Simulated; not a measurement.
# BClFH₄NSi: two torsions, part 2 of 2

How does the energy of BClFH4NSi, SMILES N[SiH](Cl)BF change over two coordinates at once? A grid of runs gives the map.

RKS PBE0-D4/def2-SVP. Earlier steps stand in the parts before.

**6. The run at (0°, −90°)**

Input file input.yaml:

```yaml
crystal:
  periodic: [false, false, false]
  atoms:
    - { symbol: "N", position_ang: [0.952061, 0.992424, 0.753879] }
    - { symbol: Si, position_ang: [0.436586, -0.486555, 0.054775] }
    - { symbol: Cl, position_ang: [-0.285661, -0.343891, -1.921841] }
    - { symbol: B, position_ang: [-1.20839, -1.178977, 1.013105] }
    - { symbol: F, position_ang: [-1.699141, -0.474079, 2.020823] }
    - { symbol: H, position_ang: [0.585487, 1.866883, 0.393142] }
    - { symbol: H, position_ang: [1.895032, 1.108434, 1.108489] }
    - { symbol: H, position_ang: [1.611293, -1.397976, -0.021182] }
    - { symbol: H, position_ang: [-1.82463, -2.173346, 0.692087] }
basis:
  gaussian: { orbitals: def2-SVP }
hamiltonian:
  xc: pbe0
  dispersion: d4
output:
  forces: true
```

On the command line:

```sh
> dft run input.yaml --threads 1 --pin off --max-ram 2560MiB --backend cpu --events-out ev --progress --plain --runs-dir out
```

The program printed:

```text
Warning: RAYON_NUM_THREADS=1 ignored (pool sized by the plan → 1); use --threads N
Engine: dft, x86_64-unknown-linux-gnu
Functional definition: PBE0
  parameter a = 0.25
  parameter kappa = 0.804
  parameter beta = 0.06672455060314922
  exchange = (1 - a)*pbe_x(kappa = kappa, mu = beta*pi^2/3) + a*exact_x
  correlation = pbe_c(beta = beta)
947 factors; integrals over basis functions are off by at most 1.1e-3 eV
mean field evaluation 1: about -25323.2629 eV, gradient 5.2e1 eV
mean field evaluation 2: about -25316.3699 eV, gradient 7.5e1 eV
mean field evaluation 4: about -25328.3725 eV, gradient 2.0e0 eV
mean field evaluation 8: about -25328.4960 eV, gradient 2.5e-1 eV
mean field evaluation 16: about -25328.4962 eV, gradient 4.5e-5 eV
mean field -25328.49618019 eV, -930.8050663505 hartree, gradient 4.5e-5 eV, S^2 0.000000; 0 other end points of the search recorded, 0 dependent functions left out
the calculation of the forces begins
reference -25328.49620618 eV, -930.8050673057 hartree; 28, 28 occupied and 70, 70 virtual orbitals, 947 factors
Total energy: -25328.66948185 eV, -930.8114350691 hartree
Atom 0 at     0.952061     0.992424     0.753879 Å, force     0.148534     0.362213    -0.193021 eV/Å
Atom 1 at     0.436586    -0.486555     0.054775 Å, force    -0.138716    -0.269330    -0.068188 eV/Å
Atom 2 at    -0.285661    -0.343891    -1.921841 Å, force     0.114464     0.191177     0.155437 eV/Å
Atom 3 at    -1.208390    -1.178977     1.013105 Å, force    -0.156802    -0.035115     0.007365 eV/Å
Atom 4 at    -1.699141    -0.474079     2.020823 Å, force     0.040839    -0.077382    -0.095215 eV/Å
Atom 5 at     0.585487     1.866883     0.393142 Å, force    -0.064443     0.041881     0.195882 eV/Å
Atom 6 at     1.895032     1.108434     1.108489 Å, force     0.022068    -0.023063    -0.201155 eV/Å
Atom 7 at     1.611293    -1.397976    -0.021182 Å, force     0.030743    -0.139623     0.158125 eV/Å
Atom 8 at    -1.824630    -2.173346     0.692087 Å, force     0.003313    -0.050759     0.040770 eV/Å
Dipole moment:     0.327864     0.188600     0.224345 e Å
```

Run time: 2.2 s. Hardware: 1 thread of INTEL XEON PLATINUM 8581C at 2.30GHz (Emerald Rapids), shared host; peak memory 0.2 GiB.

Energy on the map's scale: 1619 cm⁻¹.

**7. Energy over the grid**

144 points were computed. Energies in cm⁻¹, from the relaxed molecule at the same level:

```csv
"dihedral H6–N1–Si2–B4 (°) ↓, dihedral N1–Si2–B4–F5 (°) →",−180,−150,−120,−90,−60,−30,0,30,60,90,120,150
150,1245,1051,1110,1404,1540,1219,842,943,1340,1607,1594,1448
120,1413,1085,1000,1286,1572,1396,993,949,1254,1534,1651,1632
90,2249,1914,1703,1853,2140,2104,1838,1792,1982,2151,2267,2362
60,2989,2793,2604,2629,2756,2694,2567,2673,2882,2936,2912,2984
30,2692,2635,2617,2677,2661,2414,2248,2480,2844,2939,2784,2700
0,1482,1397,1513,1755,1791,1416,1046,1208,1687,1955,1847,1638
−30,535,315,387,742,950,646,167,134,542,904,953,790
−60,724,411,349,660,980,840,432,304,544,835,972,948
−90,1876,1575,1409,1589,1891,1875,1619,1537,1671,1819,1923,1994
−120,2870,2680,2517,2573,2743,2725,2602,2656,2808,2845,2821,2881
−150,2740,2669,2626,2676,2700,2550,2443,2620,2887,2929,2784,2735
−180,1867,1797,1870,2041,2045,1743,1524,1722,2094,2248,2109,1956
```

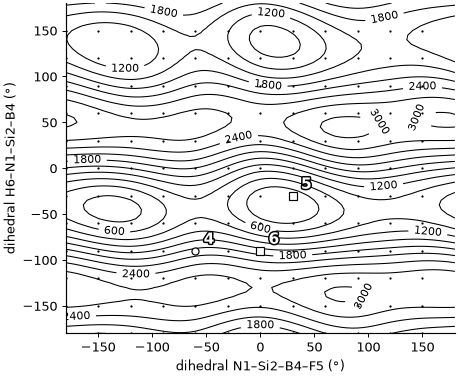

The map; numbers mark the steps of this session that print a point's run. The picture shows contour lines labelled in cm⁻¹, dots at the grid points. Between grid points the surface is interpolated.

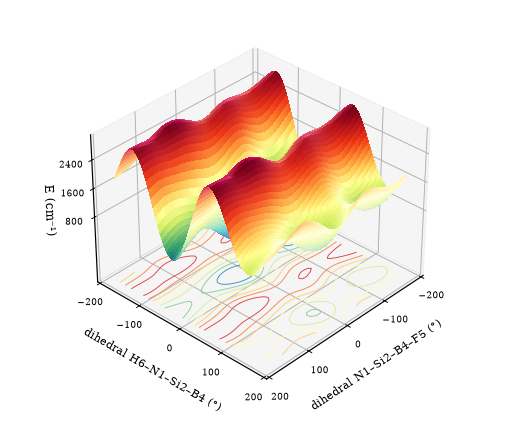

The same map in relief. In the figure: a relief with its contours projected below. Between grid points the surface is interpolated.

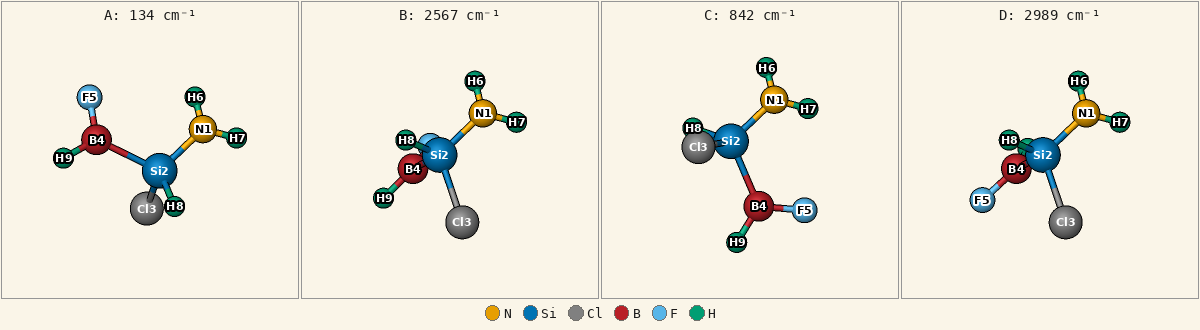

Structures on the grid, at one scale: A at (30°, −30°); B at (0°, 60°); C at (0°, 150°); D at (−180°, 60°).

The largest force on an atom (eV/Å) at each point:

```
dihedral H6–N1–Si2–B4 (°) ↓, dihedral N1–Si2–B4–F5 (°) →  −180  −150  −120   −90   −60   −30     0    30    60    90   120   150
                                                     150  0.46  0.48  0.44  0.40  0.43  0.28  0.27  0.28  0.29  0.39  0.50  0.49
                                                     120  0.51  0.44  0.53  0.62  0.57  0.40  0.27  0.30  0.42  0.57  0.62  0.60
                                                      90  0.60  0.52  0.69  0.81  0.75  0.52  0.42  0.42  0.57  0.73  0.73  0.70
                                                      60  0.76  0.75  0.73  0.86  0.86  0.75  0.77  0.78  0.75  0.77  0.81  0.74
                                                      30  0.69  0.66  0.65  0.66  0.73  0.66  0.66  0.66  0.65  0.65  0.69  0.66
                                                       0  0.62  0.67  0.60  0.50  0.49  0.36  0.32  0.31  0.33  0.37  0.50  0.55
                                                     −30  0.50  0.56  0.56  0.50  0.45  0.30  0.11  0.08  0.13  0.36  0.50  0.48
                                                     −60  0.43  0.43  0.41  0.45  0.46  0.32  0.14  0.15  0.23  0.41  0.51  0.49
                                                     −90  0.48  0.42  0.53  0.64  0.61  0.44  0.44  0.45  0.44  0.56  0.58  0.55
                                                    −120  0.82  0.81  0.79  0.79  0.80  0.81  0.82  0.82  0.80  0.78  0.79  0.80
                                                    −150  0.86  0.86  0.84  0.81  0.82  0.83  0.85  0.86  0.83  0.81  0.81  0.83
                                                    −180  0.52  0.57  0.53  0.45  0.45  0.44  0.39  0.38  0.38  0.45  0.49  0.46
```

On the same grid, dipole moment (D):

```tsv
dihedral H6–N1–Si2–B4 (°) ↓, dihedral N1–Si2–B4–F5 (°) →	−180	−150	−120	−90	−60	−30	0	30	60	90	120	150
150	3.37	3.17	2.94	2.74	2.63	2.60	2.69	2.93	3.21	3.44	3.54	3.51
120	3.38	3.20	3.00	2.79	2.65	2.59	2.67	2.91	3.22	3.45	3.54	3.50
90	3.15	3.01	2.84	2.64	2.46	2.35	2.40	2.62	2.94	3.21	3.31	3.27
60	2.88	2.74	2.60	2.43	2.23	2.07	2.06	2.24	2.55	2.85	3.01	3.00
30	2.75	2.61	2.46	2.29	2.10	1.92	1.87	2.01	2.29	2.61	2.81	2.85
0	2.72	2.57	2.39	2.19	2.00	1.84	1.80	1.95	2.21	2.50	2.71	2.79
−30	2.73	2.59	2.38	2.15	1.95	1.83	1.83	2.00	2.27	2.53	2.70	2.77
−60	2.77	2.65	2.46	2.21	2.01	1.92	1.98	2.17	2.43	2.65	2.78	2.81
−90	2.80	2.69	2.51	2.30	2.11	2.04	2.11	2.31	2.57	2.78	2.88	2.87
−120	2.80	2.64	2.47	2.29	2.14	2.08	2.16	2.36	2.62	2.84	2.95	2.92
−150	2.91	2.69	2.48	2.31	2.20	2.16	2.26	2.46	2.72	2.95	3.08	3.06
−180	3.16	2.93	2.70	2.51	2.41	2.39	2.49	2.71	2.98	3.21	3.33	3.31
```

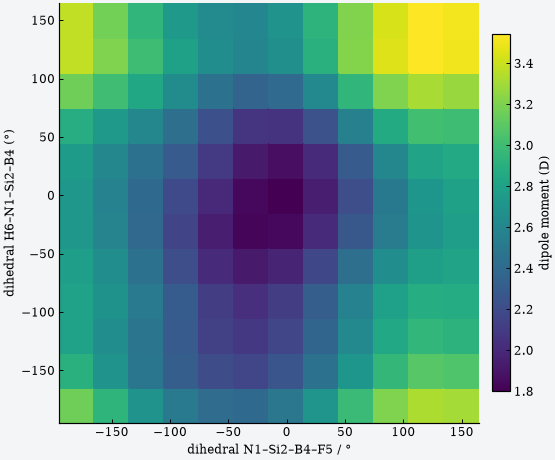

The dipole moment over the grid. In the figure: one coloured cell a grid point.

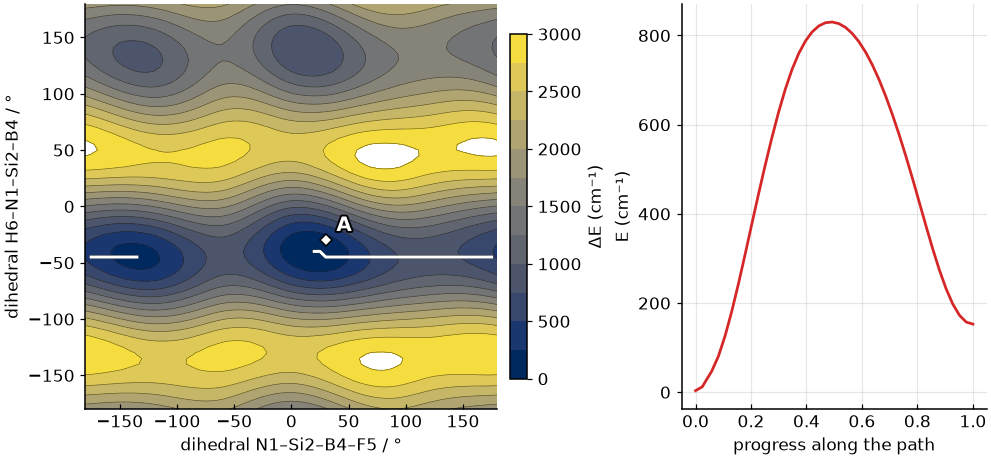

The easiest path on the interpolated surface, from A. The picture shows filled contours, a line along the lowest path, the energy along the path at the right. Between grid points the surface is interpolated.

**8. Outcome**

This closing draws on all 2 parts.

| quantity | value |
| --- | --- |
| lowest point | (30°, −30°), 134 cm⁻¹ |
| highest computed point | (−180°, 60°), 2855 cm⁻¹ above the lowest |
| largest force on an atom (eV/Å) | 0.08 at (30°, −30°) to 0.86 at (−90°, 60°); 0.08 at the lowest point |
| dipole moment (D) | 1.80 at (0°, 0°) to 3.54 at (120°, 120°); 2.00 at the lowest point |
| time for the whole task | 6.5 min on 1 thread, shared host |

What this shows: The lowest computed point is at (30°, −30°), 134 cm⁻¹ from the relaxed molecule at the same level. There are further wells near (−150°, −30°) (180 cm⁻¹ above the lowest at that grid point); (0°, 150°) (708 cm⁻¹ above the lowest at that grid point); (−120°, 120°) (866 cm⁻¹ above the lowest at that grid point). The highest computed point, (−180°, 60°), lies 2855 cm⁻¹ above the lowest. On the interpolated surface the easiest way out of the lowest well to the well at (−150°, −30°) passes a barrier of about 830 cm⁻¹. Round the minimum the valley is somewhat tilted: raising dihedral N1–Si2–B4–F5 shifts the best value of dihedral H6–N1–Si2–B4 downwards (coupling k₁₂/√(k₁₁k₂₂) about 0.2).
